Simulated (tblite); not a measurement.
# CH₇GeO₄PSi: geometry relaxation (part 1 of 2)

CH₇GeO₄PSi, SMILES O=P(O)(O)[O][Ge][CH2][SiH3], computed with GFN2-xTB geometry optimisation, gas phase (tblite 0.8.0).

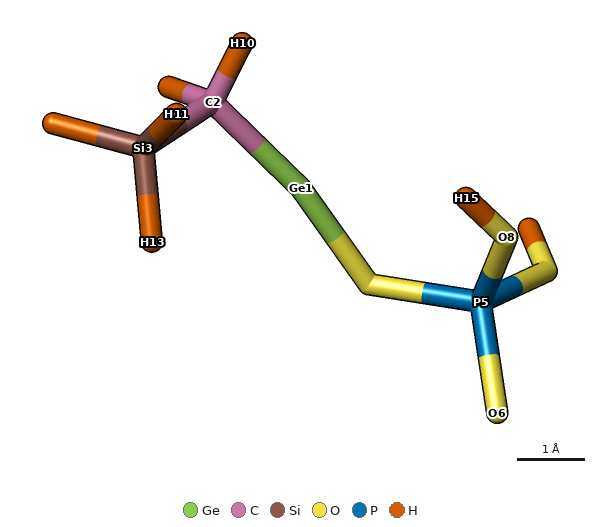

Fig. 1: The structure as given in the input (stick view, seen at a tilt; atoms are numbered from 1 in the order of the input). Sticks mark near contacts.

## Results in brief

| quantity | value |
| --- | --- |
| outcome | converged |
| total energy | −771.6088 eV |
| hardware | 1 CPU thread, shared host |
| wall time | 7.8 s |
| peak memory | 0.18 GiB |

## Input file
```
{"job": {"kind": "relax", "xc": "GFN2-xTB", "basis": "xTB"}, "charge": 0, "multiplicity": 1}
Ge     0.949256     1.132771    -0.527921
C      1.002478     2.178180     1.083905
Si    -0.577840     3.113005     1.294701
O      0.804542     0.402811    -2.213699
P      0.409617    -1.252208    -2.572904
O     -0.699199    -1.314744    -3.891930
O      1.847385    -2.115210    -2.948655
O     -0.348796    -1.958720    -1.176029
H      1.779498     2.889392     1.046525
H      1.158213     1.579109     1.912659
H     -1.429797     2.392135     2.203915
H     -0.338765     4.403585     1.790142
H     -1.234310     3.185002     0.045940
H      2.749453    -1.853482    -2.659674
H     -0.511507    -1.496212    -0.347548
```

The first line tells a small driver script what to run in tblite; the rest is the geometry in Å.

Run as:
```bash
OMP_NUM_THREADS=1 python <driver script> task.json out
```

## The program's output
```
step      E/eV     max force
  0    -765.51922    7.953
  1    -767.56737    4.055
  2    -767.39382   18.972
  3    -768.60579    2.253
  4    -768.78795    1.844
  5    -769.13156    1.861
  6    -769.32530    2.080
  7    -769.65339    1.750
  8    -769.81316    1.278
  9    -769.88663    1.040
 10    -770.12154    1.614
 11    -770.18282    1.122
 12    -770.28818    0.589
 13    -770.34797    1.169
 14    -770.45167    1.742
 15    -770.51479    1.337
 16    -770.56324    0.573
 17    -770.59985    0.585
 18    -770.64404    1.055
 19    -770.70320    1.083
 20    -770.73394    0.656
 21    -770.76320    0.446
 22    -770.79271    0.823
 23    -770.83645    1.272
 24    -770.87773    1.009
 25    -770.90779    0.794
 26    -770.91827    0.746
 27    -770.93618    0.427
 28    -770.94609    0.283
 29    -770.96637    0.213
 30    -770.98984    0.502
 31    -771.00844    0.477
 32    -771.02701    0.420
 33    -771.04530    0.393
 34    -771.06504    0.384
 35    -771.08477    0.652
 36    -771.10040    0.881
 37    -771.12183    0.488
 38    -771.13988    0.321
 39    -771.15989    0.345
 40    -771.18120    0.419
 41    -771.19967    0.381
 42    -771.22140    0.403
 43    -771.23167    0.895
 44    -771.24730    0.358
 45    -771.25758    0.279
 46    -771.27088    0.219
 47    -771.28670    0.393
 48    -771.29472    0.314
 49    -771.30092    0.243
 50    -771.30554    0.204
 51    -771.30928    0.202
 52    -771.31447    0.235
 53    -771.32039    0.201
 54    -771.32605    0.217
 55    -771.33085    0.248
 56    -771.33526    0.285
 57    -771.33855    0.377
 58    -771.34376    0.198
 59    -771.34930    0.227
 60    -771.35598    0.298
 61    -771.35912    0.234
 62    -771.36424    0.227
 63    -771.36750    0.143
 64    -771.36960    0.180
 65    -771.37287    0.168
 66    -771.37898    0.175
 67    -771.38250    0.173
 68    -771.38550    0.152
 69    -771.38750    0.145
 70    -771.38959    0.258
 71    -771.39304    0.211
 72    -771.39847    0.163
 73    -771.40743    0.472
 74    -771.41112    0.227
 75    -771.41605    0.235
 76    -771.42256    0.433
 77    -771.42848    0.178
 78    -771.43648    0.199
 79    -771.44094    0.137
 80    -771.44263    0.153
 81    -771.44840    0.199
 82    -771.45169    0.499
 83    -771.46059    0.286
 84    -771.46854    0.219
 85    -771.47411    0.203
 86    -771.47736    0.198
 87    -771.48330    0.235
 88    -771.48577    0.152
 89    -771.48738    0.183
 90    -771.48827    0.188
 91    -771.48911    0.161
 92    -771.48984    0.156
 93    -771.49153    0.112
 94    -771.49275    0.080
 95    -771.49387    0.100
 96    -771.49444    0.094
 97    -771.49486    0.094
 98    -771.49539    0.081
 99    -771.49600    0.052
100    -771.49658    0.035
101    -771.49693    0.040
102    -771.49719    0.039
103    -771.49738    0.031
104    -771.49757    0.032
105    -771.49779    0.036
106    -771.49805    0.045
107    -771.49835    0.041
108    -771.49868    0.040
109    -771.49902    0.045
110    -771.49930    0.037
111    -771.49951    0.054
112    -771.49964    0.045
113    -771.49976    0.049
114    -771.49989    0.039
115    -771.50009    0.046
116    -771.50035    0.052
117    -771.50069    0.081
118    -771.50109    0.088
119    -771.50149    0.074
120    -771.50199    0.057
121    -771.50280    0.083
122    -771.50398    0.100
123    -771.50552    0.124
124    -771.50718    0.147
125    -771.50880    0.136
126    -771.51025    0.103
127    -771.51176    0.104
128    -771.51236    0.158
129    -771.51415    0.079
130    -771.51488    0.057
131    -771.51614    0.091
132    -771.51673    0.087
133    -771.51788    0.067
134    -771.51865    0.059
135    -771.51947    0.076
136    -771.52011    0.120
137    -771.52052    0.079
138    -771.52110    0.042
139    -771.52153    0.037
140    -771.52193    0.054
141    -771.52231    0.065
142    -771.52271    0.064
143    -771.52304    0.046
144    -771.52333    0.042
145    -771.52362    0.042
146    -771.52391    0.031
147    -771.52418    0.049
148    -771.52445    0.044
149    -771.52473    0.067
150    -771.52503    0.045
151    -771.52542    0.052
152    -771.52579    0.057
153    -771.52626    0.051
154    -771.52650    0.171
155    -771.52726    0.069
156    -771.52772    0.072
157    -771.52817    0.071
158    -771.52844    0.073
159    -771.52876    0.052
160    -771.52927    0.046
161    -771.52967    0.049
162    -771.53012    0.049
163    -771.53053    0.048
164    -771.53080    0.101
165    -771.53112    0.052
166    -771.53147    0.040
167    -771.53194    0.055
168    -771.53229    0.060
169    -771.53274    0.045
170    -771.53315    0.040
171    -771.53349    0.042
172    -771.53377    0.043
173    -771.53412    0.059
174    -771.53465    0.086
175    -771.53545    0.141
176    -771.53644    0.137
177    -771.53749    0.149
178    -771.53851    0.167
179    -771.54019    0.103
180    -771.54201    0.103
181    -771.54358    0.078
182    -771.54457    0.092
183    -771.54499    0.131
184    -771.54565    0.137
185    -771.54652    0.066
186    -771.54746    0.043
187    -771.54848    0.086
188    -771.54891    0.069
189    -771.54947    0.065
190    -771.54994    0.055
191    -771.55020    0.050
192    -771.55044    0.041
193    -771.55068    0.047
194    -771.55093    0.058
195    -771.55126    0.065
196    -771.55164    0.053
197    -771.55204    0.058
198    -771.55230    0.050
199    -771.55257    0.037
200    -771.55279    0.037
201    -771.55279    0.037
202    -771.55547    0.083
203    -771.55629    0.204
204    -771.55769    0.090
205    -771.55881    0.153
206    -771.56088    0.255
207    -771.56125    0.184
208    -771.56351    0.148
209    -771.56324    0.242
210    -771.56389    0.296
211    -771.56249    0.316
212    -771.56276    0.403
213    -771.56068    0.572
214    -771.56501    0.288
215    -771.56448    0.228
216    -771.56963    0.188
217    -771.57000    0.157
218    -771.57120    0.099
219    -771.57144    0.274
220    -771.56944    0.276
221    -771.57284    0.112
222    -771.57262    0.281
223    -771.57422    0.096
224    -771.57375    0.325
225    -771.57535    0.112
226    -771.57513    0.101
227    -771.57656    0.070
228    -771.57692    0.048
229    -771.57750    0.067
230    -771.57819    0.064
231    -771.57836    0.051
232    -771.57862    0.068
233    -771.57877    0.116
234    -771.57935    0.055
235    -771.58048    0.087
236    -771.58003    0.260
237    -771.58118    0.141
238    -771.58006    0.301
239    -771.58226    0.106
240    -771.58182    0.120
241    -771.58248    0.099
242    -771.58298    0.130
243    -771.58407    0.054
244    -771.58452    0.110
245    -771.58582    0.086
246    -771.58823    0.115
247    -771.59139    0.168
248    -771.59279    0.248
249    -771.59647    0.259
250    -771.59911    0.155
251    -771.60096    0.184
252    -771.60165    0.255
253    -771.60269    0.169
254    -771.60127    0.268
255    -771.60395    0.168
256    -771.60360    0.395
257    -771.60482    0.132
258    -771.60462    0.230
259    -771.60649    0.070
260    -771.60669    0.071
261    -771.60699    0.032
262    -771.60725    0.055
263    -771.60756    0.041
264    -771.60774    0.036
265    -771.60784    0.045
266    -771.60796    0.044
267    -771.60805    0.036
268    -771.60816    0.027
269    -771.60826    0.024
270    -771.60832    0.018
271    -771.60838    0.019
272    -771.60842    0.026
273    -771.60845    0.018
274    -771.60852    0.020
275    -771.60860    0.029
276    -771.60870    0.039
277    -771.60878    0.026
278    -771.60883    0.011
279    -771.60884    0.010
280    -771.60885    0.007
```

## Trajectory as extended XYZ (Å, eV, eV/Å), 15 of the 27 frames kept, from step=0 to step=280
```
15
Properties=species:S:1:pos:R:3:forces:R:3 step=0 energy=-765.51922
Ge    0.9493    1.1328   -0.5279    1.3600  -1.5420  -0.1110
C     1.0025    2.1782    1.0839   -0.8390   2.2800   0.9460
Si   -0.5778    3.1130    1.2947   -0.4330  -0.2710   0.8130
O     0.8045    0.4028   -2.2137   -0.9510  -4.7170  -2.3870
P     0.4096   -1.2522   -2.5729   -3.9560   0.7450  -5.4960
O    -0.6992   -1.3147   -3.8919    5.1090  -0.0350   6.0950
O     1.8474   -2.1152   -2.9487   -1.7410   1.5320   1.2140
O    -0.3488   -1.9587   -1.1760    1.6930   0.8260  -1.9540
H     1.7795    2.8894    1.0465    1.1420   0.9490   0.1040
H     1.1582    1.5791    1.9127    0.4340  -1.2320   1.7300
H    -1.4298    2.3921    2.2039   -0.3470  -0.3240   0.3830
H    -0.3388    4.4036    1.7901    0.2420   1.3550   0.4740
H    -1.2343    3.1850    0.0459   -0.7640   0.1540  -1.3240
H     2.7495   -1.8535   -2.6597   -1.2050   0.0720  -0.0310
H    -0.5115   -1.4962   -0.3475    0.2560   0.2080  -0.4580
15
Properties=species:S:1:pos:R:3:forces:R:3 step=22 energy=-770.79271
Ge    1.9237    0.9115   -0.5110    0.0360  -0.2520  -0.3370
C     0.9169    2.0496    0.8295    0.1740   0.1780   0.0750
Si   -0.6890    3.0477    1.1473   -0.0080  -0.1890   0.0180
O     0.7154    0.2191   -1.6668   -0.0390  -0.1020  -0.2020
P     0.3388   -1.1287   -2.4524    0.5120   0.4310   0.4770
O    -0.6950   -1.0004   -3.4495   -0.2900   0.0850  -0.4320
O     1.7053   -1.7343   -2.9850   -0.0460   0.0650   0.0290
O    -0.0344   -2.0558   -1.2049    0.0200  -0.1370   0.2780
H     1.7392    2.7816    0.8306   -0.0260   0.4140   0.1850
H     1.1440    1.4783    1.7381   -0.1340  -0.1030   0.1850
H    -1.4776    2.3657    2.1956    0.0340  -0.0440  -0.2570
H    -0.3172    4.3303    1.7634    0.0490   0.0370  -0.0800
H    -1.4422    3.3018   -0.0838    0.0460  -0.0880   0.0810
H     2.4387   -1.7297   -2.3653   -0.2490  -0.0290  -0.0040
H    -0.7064   -1.5513   -0.7464   -0.0810  -0.2680  -0.0160
15
Properties=species:S:1:pos:R:3:forces:R:3 step=44 energy=-771.24730
Ge    2.0205    1.3682   -0.8218   -0.1350   0.0230   0.1190
C     1.2747    2.1431    0.9095    0.0580   0.0710  -0.1460
Si   -0.5157    2.8239    0.8291    0.1220   0.0740   0.1040
O     0.4719    0.4863   -1.2101    0.0960  -0.0740   0.1170
P     0.1919   -0.7840   -2.0731    0.0170   0.0630   0.1410
O    -0.9379   -0.6617   -2.9824    0.2000  -0.1040  -0.2780
O     1.6430   -1.1630   -2.6805   -0.0930   0.0220   0.0170
O    -0.0178   -1.9582   -1.0029   -0.2050  -0.2600  -0.0380
H     1.9828    2.9161    1.2279   -0.0910  -0.0580   0.1240
H     1.2841    1.3503    1.6701    0.1030   0.1430  -0.1490
H    -1.3223    1.9256    1.6406   -0.2070  -0.1510   0.1660
H    -0.5722    4.1600    1.4649    0.1000  -0.1120  -0.1040
H    -1.1147    2.9084   -0.4973    0.0780   0.0550  -0.1490
H     2.0497   -1.9015   -2.2172   -0.2150   0.2070  -0.1030
H    -0.8778   -2.3282   -1.2175    0.1710   0.1000   0.1790
15
Properties=species:S:1:pos:R:3:forces:R:3 step=66 energy=-771.37898
Ge    1.8027    1.4573   -0.9483    0.0130   0.0300   0.0460
C     1.3046    2.1690    0.8793   -0.0630  -0.0400   0.0410
Si   -0.5024    2.7911    0.8281    0.0100   0.1310   0.0060
O     0.3419    0.3139   -0.8903    0.0610  -0.0640  -0.0110
P     0.2081   -0.8049   -1.9733   -0.1130   0.0590   0.0220
O    -0.7928   -0.5839   -3.0086   -0.0020   0.0070  -0.0750
O     1.7289   -0.9671   -2.4682    0.0630  -0.1080   0.1230
O    -0.0185   -2.1733   -1.1662    0.0640   0.0660   0.0200
H     1.9744    2.9480    1.2381    0.0770   0.0470  -0.0430
H     1.3766    1.3416    1.5889   -0.0350  -0.0070  -0.0020
H    -1.3974    1.9018    1.5731    0.0190  -0.0150   0.0470
H    -0.5154    4.1373    1.4412   -0.0190  -0.1080  -0.0200
H    -0.9907    2.9221   -0.5502   -0.0300   0.0500  -0.0370
H     2.0046   -1.8813   -2.4051   -0.0480   0.0240  -0.1190
H    -0.9644   -2.2862   -1.0991    0.0020  -0.0720   0.0030
```

Hardware: one thread of AMD EPYC 9R45. The machine was shared with other jobs.
